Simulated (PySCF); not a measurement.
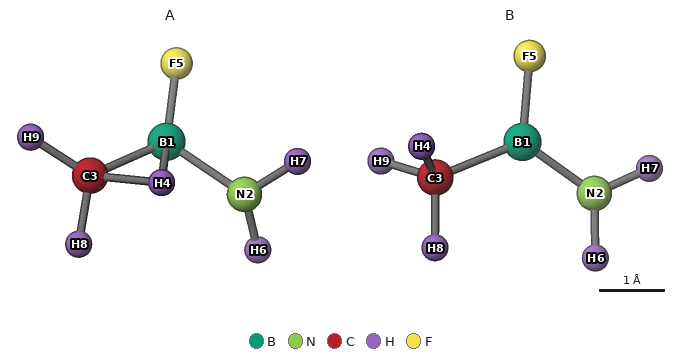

Two geometries of CH$_{5}$BFN (started from a transition state, displaced along its imaginary mode), drawn at one scale. One is the start of a relaxation, the other its converged end. The picture is a ball-and-stick view, seen at a tilt.

Computed with RKS PBE0-D4/def2-TZVP, density fitting (PySCF 2.14.0). 

Q: Which of the two is the end point?

A: Structure B is the relaxed one. The energy falls by 2.697 eV in 36 geometry steps. The atom that moves furthest after the best rigid fit is H4 (1.45 Å). Largest moves by element: H 1.45 Å, F 0.69 Å, N 0.40 Å, B 0.40 Å, C 0.17 Å. Near-neighbour distances that change, for instance: B1–H4 1.501 → 2.199 Å, C3–H4 1.258 → 1.094 Å, B1–N2 1.494 → 1.396 Å, B1–C3 1.494 → 1.566 Å. Among the angles between lasting bonds that change: B1–C3–H4 65.4° → 110.2°, H4–C3–H9 135.1° → 106.2°, H4–C3–H8 90.4° → 108.1°.

The PBE0-D4/def2-TZVP run behind this (9 atoms in its input) took 4.9 min of wall time on 4 threads of virtual AMD Turin. The host was shared with other jobs.
